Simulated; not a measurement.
# B2Pd: structure types compared, part 4 of 4

2 trial structures of B2Pd are relaxed, then compared.

DFT PBE, scalar-relativistic, plane waves, PAW. Earlier steps stand in the parts before.

## 7. Coarse relaxation (candidate B)

input.yaml reads:

```yaml
crystal:
  lattice:
    - [0.0, 2.3699973331, 2.3699973331]
    - [2.3699973331, 0.0, 2.3699973331]
    - [2.3699973331, 2.3699973331, 0.0]
  atoms:
    - { symbol: B, position: [0.25, 0.25, 0.25] }
    - { symbol: B, position: [0.75, 0.75, 0.75] }
    - { symbol: Pd, position: [0.0, 0.0, 0.0] }
basis:
  ecutwfc: 420
kpoints:
  mp_grid: { grid: [6, 6, 6] }
hamiltonian:
  xc: pbe
scf:
  occupations: { method: gaussian, width: 0.1 }
  lower_state_search: "off"
output:
  forces: true
  stress: true
  eigenvalues: true
relax:
  adjacent_minimum: "off"
  f_tol: 0.04
  max_steps: 70
  cell: { stress_tol: 0.4 }
```

On the command line:

```bash
$ dft run input.yaml --threads 1 --pin off --max-ram 2560MiB --backend cpu --events-out ev --progress --plain --runs-dir out
```

What it wrote:

```text
Warning: RAYON_NUM_THREADS=1 ignored (pool sized by the plan → 1); use --threads N
[... 9 set-up lines as earlier in the session ...]
Crystal: 3 atoms, lattice volume = 26.624 Å³
Basis set: ecut = 420 eV, 531 PW (Γ), exchange–correlation on 48×48×48 points (8 copies of the dense FFT grid, shifted against one another)
Bands: 16, of which v1, the nominal top of the filled ones, is band 12 counted from 1 (11 counted from 0)
Symmetry: 48 space group operations
Space group: Fm-3m (ITA 225), of the structure as read, at distance tolerance 3.0e-5 Å
k-points: 16 of 216
[... 8 set-up lines as earlier in the session ...]
SCF iter   1: F=—  HF=-7281.421818 eV  |F-HF|=—  |Δ(HF+E_count)|=         —  Δρ=1.70e-2  dr2=8.75e-2  ethr=1.77e-3  ⟨swp⟩=5.5  Hψ=1316  notcnv=0
preconditioner: auto → Kerker (q_TF=auto, 2.682 Å⁻¹)  [metal: Δε(μ)=0.098 eV  Ē_g=10.819 eV  σ=0.100 eV  W_gap=0.44  n_scr=14 (ndim 8)  ℏωp=28.8 eV  f_vac=0.001  D(μ)=1.79/eV (n_scr^D=14)]
SCF iter   2: F=—  HF=-7281.402666 eV  |F-HF|=—  |Δ(HF+E_count)|=   1.92e-2  Δρ=2.88e-3  dr2=1.37e-3  ethr=3.65e-4  ⟨swp⟩=2.2  Hψ=473  notcnv=0  defer=10
preconditioner: auto → none  [insulator: Δε(μ)=0.138 eV  Ē_g=10.744 eV  σ=0.100 eV  W_gap=0.54  n_scr=14 (ndim 8)  ℏωp=28.8 eV  f_vac=0.001  D(μ)=1.52/eV (n_scr^D=14)  ε∞_Penn≈8.2]
SCF iter   3: F=—  HF=-7281.402553 eV  |F-HF|=—  |Δ(HF+E_count)|=   1.13e-4  Δρ=1.15e-3  dr2=2.02e-4  ethr=5.69e-6  ⟨swp⟩=2.4  Hψ=405  notcnv=0  defer=10
SCF iter   4: F=—  HF=-7281.402613 eV  |F-HF|=—  |Δ(HF+E_count)|=   5.98e-5  Δρ=1.14e-4  dr2=1.44e-6  ethr=8.40e-7  ⟨swp⟩=2.3  Hψ=400  notcnv=0  defer=10
SCF iter   5: F=—  HF=-7281.402620 eV  |F-HF|=—  |Δ(HF+E_count)|=   7.20e-6  Δρ=7.41e-6  dr2=1.04e-8  ethr=6.01e-9  ⟨swp⟩=2.3  Hψ=439  notcnv=0  defer=10
SCF iter   6: F=-7281.402620 eV  HF=-7281.402620 eV  |F-HF|=1.11e-10  |Δ(HF+E_count)|=   6.11e-9  Δρ=1.01e-6  dr2=2.69e-10  ethr=4.33e-11  ⟨swp⟩=3.7  Hψ=974  notcnv=0
SCF 1 converged in 6 iterations: F = -7281.402620 eV  dr2 = 2.69e-10
relax step   1: F+E_penalty+E_count = -7281.40262046 eV  Δ(F+E_penalty+E_count) = +0.000e0 eV  max|allowed force component| = 1.388e-17 eV/Å  Δτ_max = 0.0000 Å  P = +57.361 GPa  Ω = 26.624 Å³  (6 SCF iters, dr2 threshold 1.00e-7 eV, accepted)
Crystal: 3 atoms, lattice volume = 30.374 Å³
Basis set: ecut = 420 eV, 609 PW (Γ), exchange–correlation on 48×48×48 points (8 copies of the dense FFT grid, shifted against one another)
[... 2 set-up lines as earlier in the session ...]
iter 1 solved again at ethr=2.38e-3 eV; its pass at ethr=3.10e-3 eV (dr2=5.71e-1 eV) is discarded
SCF iter   1: F=—  HF=-7282.300593 eV  |F-HF|=—  |Δ(HF+E_count)|=         —  Δρ=3.61e-2  dr2=5.75e-1  ethr=2.38e-3  ⟨swp⟩=1.0  Hψ=1555  notcnv=0
preconditioner: auto → LDOS  [insulator: Δε(μ)=0.131 eV  Ē_g=9.825 eV  σ=0.100 eV  W_gap=0.55  n_scr=14 (ndim 8)  ℏωp=27.0 eV  f_vac=0.010  D(μ)=1.76/eV (n_scr^D=14)  ε∞_Penn≈8.5  β→1.0]
SCF iter   2: F=—  HF=-7282.205388 eV  |F-HF|=—  |Δ(HF+E_count)|=   9.52e-2  Δρ=3.31e-2  dr2=2.67e-1  ethr=2.38e-3  ⟨swp⟩=2.1  Hψ=444  notcnv=0
preconditioner: auto → none  [insulator: Δε(μ)=0.180 eV  Ē_g=9.511 eV  σ=0.100 eV  W_gap=0.60  n_scr=14 (ndim 8)  ℏωp=27.0 eV  f_vac=0.004  D(μ)=2.24/eV (n_scr^D=26)  ε∞_Penn≈9.0  β→0.5]
SCF iter   3: F=—  HF=-7282.158613 eV  |F-HF|=—  |Δ(HF+E_count)|=   4.68e-2  Δρ=5.03e-3  dr2=5.34e-3  ethr=1.11e-3  ⟨swp⟩=2.7  Hψ=559  notcnv=0  defer=10
SCF iter   4: F=—  HF=-7282.158329 eV  |F-HF|=—  |Δ(HF+E_count)|=   2.85e-4  Δρ=1.03e-3  dr2=1.34e-4  ethr=2.22e-5  ⟨swp⟩=2.1  Hψ=368  notcnv=0  defer=10
SCF iter   5: F=—  HF=-7282.158418 eV  |F-HF|=—  |Δ(HF+E_count)|=   8.96e-5  Δρ=7.23e-5  dr2=1.95e-6  ethr=5.60e-7  ⟨swp⟩=2.4  Hψ=395  notcnv=0  defer=10
SCF iter   6: F=-7282.158418 eV  HF=-7282.158418 eV  |F-HF|=3.24e-9  |Δ(HF+E_count)|=   9.24e-8  Δρ=6.21e-6  dr2=8.79e-9  ethr=1.25e-9  ⟨swp⟩=6.9  Hψ=1149  notcnv=0
SCF 2 converged in 6 iterations: F = -7282.158418 eV  dr2 = 8.79e-9
relax step   2: F+E_penalty+E_count = -7282.15841806 eV  Δ(F+E_penalty+E_count) = -7.558e-1 eV  max|allowed force component| = 1.681e-16 eV/Å  Δτ_max = 0.0000 Å  P = +12.498 GPa  Ω = 30.374 Å³  energy of the carried Pulay correction = -6.260e-3 eV  (6 SCF iters, dr2 threshold 3.00e-7 eV, accepted)
Crystal: 3 atoms, lattice volume = 31.613 Å³
iter 1 solved again at ethr=2.26e-4 eV; its pass at ethr=3.10e-3 eV (dr2=5.42e-2 eV) is discarded
SCF iter   1: F=—  HF=-7282.227223 eV  |F-HF|=—  |Δ(HF+E_count)|=         —  Δρ=1.08e-2  dr2=5.44e-2  ethr=2.26e-4  ⟨swp⟩=1.0  Hψ=1503  notcnv=0
preconditioner: auto → Kerker (q_TF=auto, 2.606 Å⁻¹)  [metal: Δε(μ)=0.111 eV  Ē_g=9.270 eV  σ=0.100 eV  W_gap=0.49  n_scr=14 (ndim 8)  ℏωp=26.4 eV  f_vac=0.006  D(μ)=1.85/eV (n_scr^D=14)]
SCF iter   2: F=—  HF=-7282.215514 eV  |F-HF|=—  |Δ(HF+E_count)|=   1.17e-2  Δρ=4.12e-3  dr2=3.02e-3  ethr=2.26e-4  ⟨swp⟩=2.1  Hψ=400  notcnv=0
SCF iter   3: F=—  HF=-7282.214794 eV  |F-HF|=—  |Δ(HF+E_count)|=   7.20e-4  Δρ=1.99e-3  dr2=9.13e-4  ethr=1.26e-5  ⟨swp⟩=2.2  Hψ=431  notcnv=0
SCF iter   4: F=—  HF=-7282.214547 eV  |F-HF|=—  |Δ(HF+E_count)|=   2.47e-4  Δρ=2.21e-4  dr2=1.45e-5  ethr=3.80e-6  ⟨swp⟩=2.4  Hψ=417  notcnv=0
SCF iter   5: F=—  HF=-7282.214568 eV  |F-HF|=—  |Δ(HF+E_count)|=   2.08e-5  Δρ=6.62e-5  dr2=1.85e-6  ethr=6.06e-8  ⟨swp⟩=2.7  Hψ=422  notcnv=0
SCF iter   6: F=-7282.214570 eV  HF=-7282.214570 eV  |F-HF|=1.92e-8  |Δ(HF+E_count)|=   1.80e-6  Δρ=1.62e-5  dr2=1.20e-7  ethr=1.25e-9  ⟨swp⟩=5.2  Hψ=1116  notcnv=0
SCF 3 converged in 6 iterations: F = -7282.214570 eV  dr2 = 1.20e-7
relax step   3: F+E_penalty+E_count = -7282.21457014 eV  Δ(F+E_penalty+E_count) = -5.615e-2 eV  max|allowed force component| = 1.172e-16 eV/Å  Δτ_max = 0.0000 Å  P = +2.833 GPa  Ω = 31.613 Å³  energy of the carried Pulay correction = -8.152e-3 eV  (6 SCF iters, dr2 threshold 3.00e-7 eV, accepted)
Crystal: 3 atoms, lattice volume = 31.995 Å³
iter 1 solved again at ethr=1.79e-5 eV; its pass at ethr=3.10e-3 eV (dr2=4.29e-3 eV) is discarded
SCF iter   1: F=—  HF=-7282.218701 eV  |F-HF|=—  |Δ(HF+E_count)|=         —  Δρ=3.19e-3  dr2=4.83e-3  ethr=1.79e-5  ⟨swp⟩=1.0  Hψ=1287  notcnv=0
preconditioner: auto → Kerker (q_TF=auto, 2.601 Å⁻¹)  [metal: Δε(μ)=0.103 eV  Ē_g=9.108 eV  σ=0.100 eV  W_gap=0.46  n_scr=14 (ndim 8)  ℏωp=26.3 eV  f_vac=0.006  D(μ)=1.90/eV (n_scr^D=14)]
SCF iter   2: F=—  HF=-7282.217678 eV  |F-HF|=—  |Δ(HF+E_count)|=   1.02e-3  Δρ=1.20e-3  dr2=2.52e-4  ethr=1.79e-5  ⟨swp⟩=2.1  Hψ=335  notcnv=0
SCF iter   3: F=—  HF=-7282.217626 eV  |F-HF|=—  |Δ(HF+E_count)|=   5.27e-5  Δρ=5.80e-4  dr2=7.80e-5  ethr=1.05e-6  ⟨swp⟩=2.1  Hψ=429  notcnv=0
SCF iter   4: F=—  HF=-7282.217605 eV  |F-HF|=—  |Δ(HF+E_count)|=   2.02e-5  Δρ=6.53e-5  dr2=1.34e-6  ethr=3.25e-7  ⟨swp⟩=2.4  Hψ=416  notcnv=0
SCF iter   5: F=-7282.217606 eV  HF=-7282.217606 eV  |F-HF|=1.42e-7  |Δ(HF+E_count)|=   7.30e-7  Δρ=2.07e-5  dr2=1.73e-7  ethr=1.25e-9  ⟨swp⟩=5.1  Hψ=1107  notcnv=0
SCF 4 converged in 5 iterations: F = -7282.217606 eV  dr2 = 1.73e-7
relax step   4: F+E_penalty+E_count = -7282.21760634 eV  Δ(F+E_penalty+E_count) = -3.036e-3 eV  max|allowed force component| = 9.483e-17 eV/Å  Δτ_max = 0.0000 Å  P = +0.212 GPa  Ω = 31.995 Å³  energy of the carried Pulay correction = -8.720e-3 eV  (5 SCF iters, dr2 threshold 3.00e-7 eV, accepted)
[... 1 set-up line as earlier in the session ...]
iter 1 solved again at ethr=1.18e-7 eV; its pass at ethr=3.10e-3 eV (dr2=2.82e-5 eV) is discarded
SCF iter   1: F=—  HF=-7282.231200 eV  |F-HF|=—  |Δ(HF+E_count)|=         —  Δρ=6.59e-4  dr2=1.10e-5  ethr=1.18e-7  ⟨swp⟩=3.2  Hψ=1898  notcnv=0
preconditioner: auto → Kerker (q_TF=auto, 2.601 Å⁻¹)  [metal: Δε(μ)=0.092 eV  Ē_g=9.082 eV  σ=0.100 eV  W_gap=0.42  n_scr=14 (ndim 8)  ℏωp=26.3 eV  f_vac=0.006  D(μ)=1.97/eV (n_scr^D=14)]
SCF iter   2: F=—  HF=-7282.231375 eV  |F-HF|=—  |Δ(HF+E_count)|=   1.75e-4  Δρ=3.49e-4  dr2=3.31e-6  ethr=4.59e-8  ⟨swp⟩=2.2  Hψ=347  notcnv=0
SCF iter   3: F=—  HF=-7282.231424 eV  |F-HF|=—  |Δ(HF+E_count)|=   4.83e-5  Δρ=2.92e-5  dr2=2.19e-7  ethr=1.38e-8  ⟨swp⟩=2.0  Hψ=374  notcnv=0
SCF iter   4: F=—  HF=-7282.231431 eV  |F-HF|=—  |Δ(HF+E_count)|=   7.44e-6  Δρ=1.12e-5  dr2=3.43e-8  ethr=9.11e-10  ⟨swp⟩=2.3  Hψ=378  notcnv=0
SCF iter   5: F=—  HF=-7282.231431 eV  |F-HF|=—  |Δ(HF+E_count)|=   1.25e-8  Δρ=3.56e-6  dr2=5.75e-9  ethr=1.43e-10  ⟨swp⟩=2.1  Hψ=338  notcnv=0
SCF iter   6: F=-7282.231431 eV  HF=-7282.231431 eV  |F-HF|=2.26e-10  |Δ(HF+E_count)|=   2.50e-9  Δρ=7.07e-7  dr2=2.36e-10  ethr=8.00e-12  ⟨swp⟩=4.0  Hψ=820  notcnv=0
SCF 5 converged in 6 iterations: F = -7282.231431 eV  dr2 = 2.36e-10
relax step   5: F+E_penalty+E_count = -7282.23143104 eV  Δ(F+E_penalty+E_count) = -1.382e-2 eV  max|allowed force component| = 8.866e-17 eV/Å  Δτ_max = 0.0000 Å  P = +0.612 GPa  Ω = 31.995 Å³  stress off target by 6.12e-1 GPa  SCF on the basis re-selected at this cell (its energy is not comparable with the rows above)  (6 SCF iters)
basis re-selected at this cell: Δ(F+E_penalty+E_count) = -1.382e-2 eV, ΔP = +0.400 GPa vs the last step (what re-selecting the basis moved, of the pressure what is left beyond the Pulay correction that the steps carried, after the strain that the cell walked since its last selection, with what the two solves' SCF thresholds leave and, on support functions, any second-order correction that the steps lacked; it is no measure of the basis error at this ecutwfc). This SCF's stress stands 6.12e-1 GPa from its target on what of the cell is left free (relax.cell.stress_tol is 4.00e-1 GPa) and its largest allowed force component is 8.87e-17 eV/Å (relax.f_tol is 4.00e-2 eV/Å): not within both, so this SCF does not close the relaxation
Crystal: 3 atoms, lattice volume = 32.086 Å³
iter 1 solved again at ethr=9.99e-7 eV; its pass at ethr=3.10e-3 eV (dr2=2.40e-4 eV) is discarded
SCF iter   1: F=—  HF=-7282.231562 eV  |F-HF|=—  |Δ(HF+E_count)|=         —  Δρ=7.50e-4  dr2=2.68e-4  ethr=9.99e-7  ⟨swp⟩=1.0  Hψ=1233  notcnv=0
preconditioner: auto → Kerker (q_TF=auto, 2.599 Å⁻¹)  [metal: Δε(μ)=0.098 eV  Ē_g=9.065 eV  σ=0.100 eV  W_gap=0.44  n_scr=14 (ndim 8)  ℏωp=26.2 eV  f_vac=0.006  D(μ)=1.93/eV (n_scr^D=14)]
SCF iter   2: F=—  HF=-7282.231519 eV  |F-HF|=—  |Δ(HF+E_count)|=   4.32e-5  Δρ=2.78e-4  dr2=1.35e-5  ethr=9.99e-7  ⟨swp⟩=2.1  Hψ=335  notcnv=0
SCF iter   3: F=—  HF=-7282.231516 eV  |F-HF|=—  |Δ(HF+E_count)|=   3.01e-6  Δρ=1.36e-4  dr2=4.25e-6  ethr=5.62e-8  ⟨swp⟩=2.1  Hψ=430  notcnv=0
SCF iter   4: F=-7282.231515 eV  HF=-7282.231515 eV  |F-HF|=2.45e-8  |Δ(HF+E_count)|=   1.07e-6  Δρ=1.50e-5  dr2=6.89e-8  ethr=1.25e-9  ⟨swp⟩=2.9  Hψ=1058  notcnv=0
SCF 6 converged in 4 iterations: F = -7282.231515 eV  dr2 = 6.89e-8
relax step   6: F+E_penalty+E_count = -7282.23151474 eV  Δ(F+E_penalty+E_count) = -8.370e-5 eV  max|allowed force component| = 1.557e-16 eV/Å  Δτ_max = 0.0000 Å  P = +0.030 GPa  Ω = 32.086 Å³  energy of the carried Pulay correction = -9.739e-5 eV  (4 SCF iters, dr2 threshold 3.00e-7 eV, accepted)
iter 1 solved again at ethr=5.44e-8 eV; its pass at ethr=3.10e-3 eV (dr2=1.31e-5 eV) is discarded
SCF iter   1: F=—  HF=-7282.231589 eV  |F-HF|=—  |Δ(HF+E_count)|=         —  Δρ=1.60e-5  dr2=7.57e-8  ethr=5.44e-8  ⟨swp⟩=3.5  Hψ=1927  notcnv=0
preconditioner: auto → Kerker (q_TF=auto, 2.599 Å⁻¹)  [metal: Δε(μ)=0.095 eV  Ē_g=9.059 eV  σ=0.100 eV  W_gap=0.43  n_scr=14 (ndim 8)  ℏωp=26.2 eV  f_vac=0.006  D(μ)=1.95/eV (n_scr^D=14)]
SCF iter   2: F=—  HF=-7282.231604 eV  |F-HF|=—  |Δ(HF+E_count)|=   1.52e-5  Δρ=9.34e-6  dr2=3.09e-8  ethr=3.15e-10  ⟨swp⟩=2.2  Hψ=357  notcnv=0
SCF iter   3: F=—  HF=-7282.231604 eV  |F-HF|=—  |Δ(HF+E_count)|=   2.25e-8  Δρ=5.41e-6  dr2=1.22e-8  ethr=1.29e-10  ⟨swp⟩=2.3  Hψ=340  notcnv=0
SCF iter   4: F=-7282.231604 eV  HF=-7282.231604 eV  |F-HF|=6.02e-10  |Δ(HF+E_count)|=   5.08e-9  Δρ=1.42e-6  dr2=7.26e-10  ethr=8.00e-12  ⟨swp⟩=3.1  Hψ=995  notcnv=0
SCF 7 converged in 4 iterations: F = -7282.231604 eV  dr2 = 7.26e-10
relax step   7: F+E_penalty+E_count = -7282.23160389 eV  Δ(F+E_penalty+E_count) = -8.915e-5 eV  max|allowed force component| = 1.203e-16 eV/Å  Δτ_max = 0.0000 Å  P = +0.029 GPa  Ω = 32.086 Å³  stress off target by 2.91e-2 GPa  SCF on the basis re-selected at this cell (its energy is not comparable with the rows above)  (4 SCF iters)
basis re-selected at this cell: Δ(F+E_penalty+E_count) = -8.915e-5 eV, ΔP = -0.001 GPa vs the last step (what re-selecting the basis moved, of the pressure what is left beyond the Pulay correction that the steps carried, after the strain that the cell walked since its last selection, with what the two solves' SCF thresholds leave and, on support functions, any second-order correction that the steps lacked; it is no measure of the basis error at this ecutwfc). This SCF's stress stands 2.91e-2 GPa from its target on what of the cell is left free (relax.cell.stress_tol is 4.00e-1 GPa) and its largest allowed force component is 1.20e-16 eV/Å (relax.f_tol is 4.00e-2 eV/Å): within both
SCF converged after 4 iterations
Free energy (F): -7282.231604 eV
Harris-Foulkes:  -7282.231604 eV  (|F-HF|=6.02e-10)
Internal energy: -7282.221871 eV  (E = F + TS)
E sigma→0 (E₀):  -7282.226738 eV
Entropy (-TS):   -0.009733 eV (-3.244 meV/atom)
Fermi energy:    13.900299 eV
--- Per-component energies (eV) ---
  E_band       = -230.828723
  E_kinetic    = 601.050907
  E_local      = -2489.500331  (includes V_loc(G=0)·N_el)
  E_nonlocal   = 236.515276
  E_hartree    = 1019.566591
  E_xc         = -231.386533
  E_vxc        = -286.119973  (∫ρ·V_xc dr)
  E_paw        = -3905.108985  (= ΣΔE_a)
  E_vpaw       = -331.908331  (= ΣTr[D̂ρ^β])
  E_aug_tail   = 0.000178  (compensation charges beyond the density's cutoff)
  E_ewald      = -2513.358975
  E_smearing   = -0.009733  (= −TS)
  E_closure    = -0.000000  (closes the sum)
  Σ components = -7282.231604   (vs F -7282.231604, Δ=0.00e0)
--- Forces (eV/Å), atoms counted from 1 ---
  atom   1  B      0.00000000     0.00000000     0.00000000
  atom   2  B     -0.00000000    -0.00000000    -0.00000000
  atom   3  Pd     0.00000000    -0.00000000    -0.00000000
  max |Σ_I F_I| component: 6.48e-17 eV/Å
--- Stress (GPa, compression-positive) ---
        0.029062       0.000000       0.000000
        0.000000       0.029062       0.000000
        0.000000       0.000000       0.029062
  P = ⅓ Tr σ = 0.0291 GPa (0.291 kbar)
--- Band table (eV; the first three rows and the last of 16) ---
  k-point 0: bands = ["-72.1781", "-37.8863", "-37.8863", "-37.8863", "1.8550", "7.2212", "7.2212", "7.2212", "9.8474", "9.8474", "14.5538", "18.4450", "18.4450", "18.4450", "18.8995", "18.8995"]
  k-point 1: bands = ["-72.1778", "-37.8924", "-37.8874", "-37.8874", "2.3093", "6.9069", "7.4279", "7.4279", "9.7559", "9.7559", "14.9050", "16.2863", "17.3893", "17.3893", "18.7784", "18.9695"]
  k-point 2: bands = ["-72.1772", "-37.9044", "-37.8896", "-37.8896", "3.4963", "6.3699", "7.7776", "7.7776", "9.8289", "9.8289", "12.2286", "15.5499", "15.5499", "16.5678", "18.9530", "19.0992"]
  k-point 15: bands = ["-72.1765", "-37.9062", "-37.8997", "-37.8965", "6.0183", "6.2893", "7.0275", "8.9216", "9.5157", "10.0435", "10.9000", "10.9432", "12.7642", "17.8138", "20.0031", "20.5165"]
--- Relaxed structure (5 steps of the walk, 5 accepted, 2 SCFs on fresh bases) ---
  F+E_penalty+E_count = -7282.23160389 eV   max|allowed force component| = 1.203e-16 eV/Å   (the final SCF, on the basis selected at the relaxed cell)
  cell:  # Å, volume = 32.0858 Å³
    - [-2.770611386492234e-34, 2.5220934547439535, 2.5220934547439535]
    - [2.5220934547439535, 1.2865817226666622e-33, 2.5220934547439535]
    - [2.5220934547439535, 2.5220934547439535, 7.547519823726594e-34]
  atoms:
    - { symbol: B, position: [0.25000000000000006, 0.25000000000000006, 0.25000000000000006] }
    - { symbol: B, position: [0.7500000000000001, 0.7500000000000001, 0.7500000000000001] }
    - { symbol: Pd, position: [-6.60896403007721e-34, 5.261635468069795e-34, 3.818371469186459e-34] }
```

It took 4.4 s on 1 thread of Arm Neoverse V2, shared host; peak memory 0.28 GiB.

Relaxation path:

```
step  energy from step 1 (eV/cell)  largest force component (eV/Å)  pressure (GPa)  volume (Å³)
   1                        0.0000                          0.0000           57.36        26.62
   2                       -0.7558                          0.0000           12.50        30.37
   3                       -0.8120                          0.0000            2.83        31.61
   4                       -0.8150                          0.0000            0.21        32.00
   5                       -0.8288                          0.0000            0.61        32.00
   6                       -0.8289                          0.0000            0.03        32.09
   7                       -0.8290                          0.0000            0.03        32.09
```

Step 1 is the start. Steps 5, 7 each repeat the geometry before them on a plane-wave basis chosen anew, so the energy can jump there without any move.

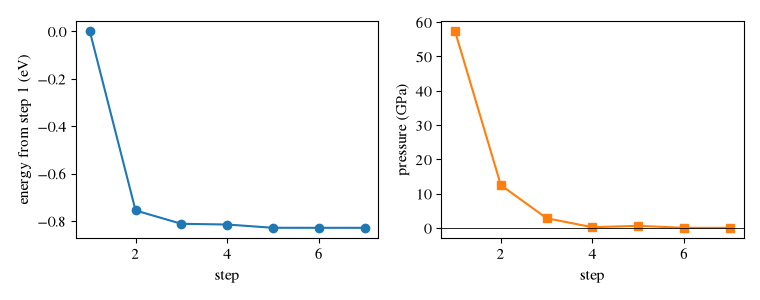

Energy and pressure along the relaxation.

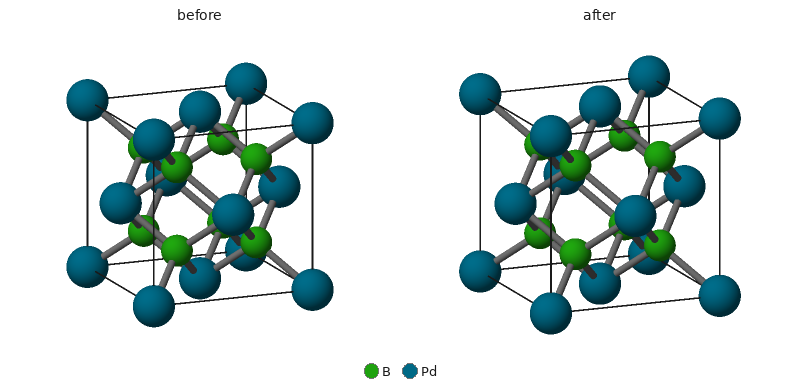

The structure before (left) and after (right) the relaxation, drawn at the same scale.

Lengths and angles in the start's conventional setting:

|  | before | after | change |
| --- | --- | --- | --- |
| a (Å) | 4.740 | 5.044 | +6.4 % |
| b (Å) | 4.740 | 5.044 | +6.4 % |
| c (Å) | 4.740 | 5.044 | +6.4 % |
| volume (Å³/atom) | 8.87 | 10.70 | +20.5 % |
| shortest distance (Å) | 2.052 | 2.184 | +6.4 % |
| space group (0.01 Å) | Fm-3m | Fm-3m | same |

The run keeps the 48 symmetry operations of the start, so it could not have lowered the symmetry.

## 8. Full relaxation (candidate B)

input.yaml reads:

```yaml
crystal:
  lattice:
    - [0.0, 2.5220934547, 2.5220934547]
    - [2.5220934547, 0.0, 2.5220934547]
    - [2.5220934547, 2.5220934547, 0.0]
  atoms:
    - { symbol: B, position: [0.25, 0.25, 0.25] }
    - { symbol: B, position: [0.75, 0.75, 0.75] }
    - { symbol: Pd, position: [0.0, 0.0, 0.0] }
basis:
  ecutwfc: 420
kpoints:
  mp_grid: { grid: [16, 16, 16] }
hamiltonian:
  xc: pbe
scf:
  occupations: { method: gaussian, width: 0.1 }
output:
  forces: true
  stress: true
  eigenvalues: true
relax:
  adjacent_minimum: "off"
  f_tol: 0.01
  max_steps: 80
  cell: { stress_tol: 0.05 }
```

On the command line:

```bash
$ dft run input.yaml --threads 1 --pin off --max-ram 2560MiB --backend cpu --events-out ev --progress --plain --runs-dir out
```

What it wrote, cut to the lines that bear on the results:

```text
Warning: RAYON_NUM_THREADS=1 ignored (pool sized by the plan → 1); use --threads N
[...]
[... 4 set-up lines as earlier in the session ...]
[...]
Crystal: 3 atoms, lattice volume = 32.086 Å³
[...]
  cell:  # Å, volume = 32.1109 Å³
    - [8.120749177427347e-35, 2.5227488054991962, 2.5227488054991962]
    - [2.5227488054991962, -7.961518801399358e-36, 2.5227488054991962]
    - [2.5227488054991962, 2.5227488054991962, 1.273843008223897e-35]
  atoms:
    - { symbol: B, position: [0.25, 0.25, 0.25] }
    - { symbol: B, position: [0.75, 0.75, 0.75] }
    - { symbol: Pd, position: [3.5794853666074844e-36, 5.30294128386295e-37, -5.3029412838629406e-36] }
```

It took 11 s on 1 thread of Arm Neoverse V2, shared host; peak memory 0.35 GiB.

The steps of the relaxation:

```
step  energy from step 1 (eV/cell)  largest force component (eV/Å)  pressure (GPa)  volume (Å³)
   1                        0.0000                          0.0000            0.18        32.09
   2                        0.0000                          0.0000            0.02        32.11
   3                        0.0000                          0.0000            0.02        32.11
```

Step 1 is the start. Step 3 repeats the geometry before it on a plane-wave basis chosen anew for that cell, so its energy need not be comparable with the rows above.

Lengths and angles in the start's conventional setting:

|  | before | after | change |
| --- | --- | --- | --- |
| a (Å) | 5.044 | 5.045 | 0.0 % |
| b (Å) | 5.044 | 5.045 | 0.0 % |
| c (Å) | 5.044 | 5.045 | 0.0 % |
| volume (Å³/atom) | 10.70 | 10.70 | +0.1 % |
| shortest distance (Å) | 2.184 | 2.185 | 0.0 % |
| space group (0.01 Å) | Fm-3m | Fm-3m | same |

The run keeps the 48 symmetry operations of the start, so it could not have lowered the symmetry.

## 9. Ranking

This closing draws on all 4 parts.

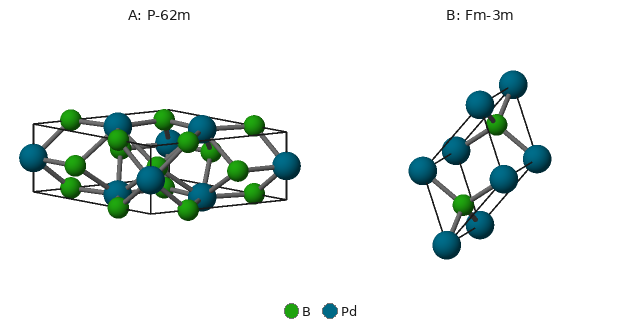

The relaxed structures, one cell each, at one scale.

Formation energies count from the elements, computed with the same settings in runs not shown here.

| candidate | start | space group at the end | atoms | volume (Å³/atom) | energy above the lowest (meV/atom) | gap on the mesh (eV) | formation energy (eV/atom) |
| --- | --- | --- | --- | --- | --- | --- | --- |
| B | fluorite type (Fm-3m, No. 225) | Fm-3m | 3 | 10.70 | 0.0 | 0.00 | +0.816 |
| A | Fe2P type (P-62m, No. 189) | P-62m | 9 | 9.85 | 132.5 | 0.00 | +0.949 |

What this shows: B (Fm-3m) is lowest, 133 meV/atom under A. The ranking holds among these candidates alone. The lowest formation energy here, +0.82 eV/atom, is positive, so the elements lie lower than the structures tried; another structure of the compound can lie lower.
